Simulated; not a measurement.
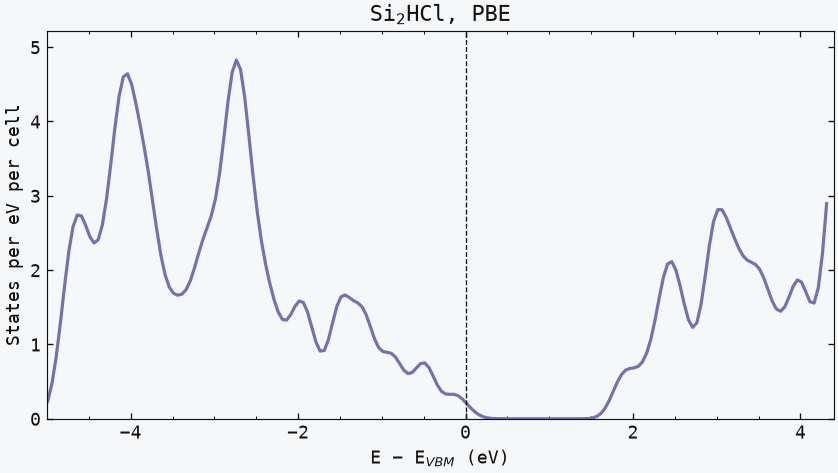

Density of states. Energies are counted from the top of the valence band. The curve is built from the levels of the k mesh with Gaussians 0.3 eV wide, which also blur the band edges.

Calculation on Si₂HCl (slab), 4 atoms in the cell, hydrostatic strain −3.0%.

Method: DFT, PBE, plane waves, PAW, no spin polarisation, 12×12×1 k mesh, 420 eV cutoff, Fermi-Dirac smearing of 0.02 eV.

Question: Metal or insulator, going by the density of states?

Answer: There is a gap; over the k points computed it is 1.84 eV.

Timing: the PBE single point behind this (4 atoms in its input) took 4.5 s of wall time on 4 threads of Arm Neoverse V1, with a peak memory of 0.59 GiB. The host was shared, and the program was a development build.
